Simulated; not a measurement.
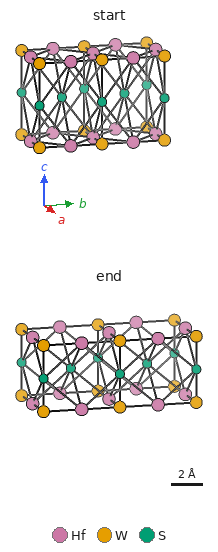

The structure of solid Hf$_{2}$WS$_{2}$ (a generated structure, set up in P4/mmm) (coarse preliminary run) before (top) and after (bottom) a relaxation, at one scale.

Style: ball-and-stick. Shown: the cell of the calculation, repeated 1 × 2 × 1 with one cell outlined, slightly off an axis.

Computed with an electronic-structure code, DFT PBE, scalar-relativistic, plane waves, PAW. Set-up: plane-wave cutoff 420 eV; k-point mesh 4 × 4 × 4; occupations gaussian; smearing width 0.1 eV; no spin polarisation; cell and atoms relaxed; force threshold 0.04 eV/Å; at most 70 steps.

Question: Summarise the run.

Answer: No atom moves by more than 0.005 Å relative to the cell. The volume changes by +17.5 %, with a = b 4.230 → 5.170 Å (+22.2 %), c 5.604 → 4.410 Å (−21.3 %). Near-neighbour distances that change, for instance: Hf–Hf 2.991 → 3.656 Å, S–W 2.802 → 2.205 Å, Hf–W 2.115 → 2.585 Å, Hf–S 3.511 → 3.398 Å. The space group stays P4/mmm (No. 123). After 9 accepted moves (11 points after the start) the energy has fallen by 2219 meV per atom. All forces vanish by symmetry, so only the cell relaxes. The pressure goes from 46.66 to 0.02 GPa. At 2 points the geometry stayed and the basis and grid were re-selected for the new cell (energy shift of 24.2 meV per atom at most each time).

Limits of the set-up: the k-point mesh may be coarse for a cell with partly filled bands.

Time and hardware: the PBE cell relaxation behind this (5 atoms in its input) took 67 s on one thread of AMD EPYC 7R43 (Zen 3), with a peak memory of 0.5 GiB. The command was `dft run input.yaml --threads 1 --pin off --max-ram 2560MiB --backend cpu --events-out ev --progress --plain --runs-dir out`. The host was shared, and the program was a development build.
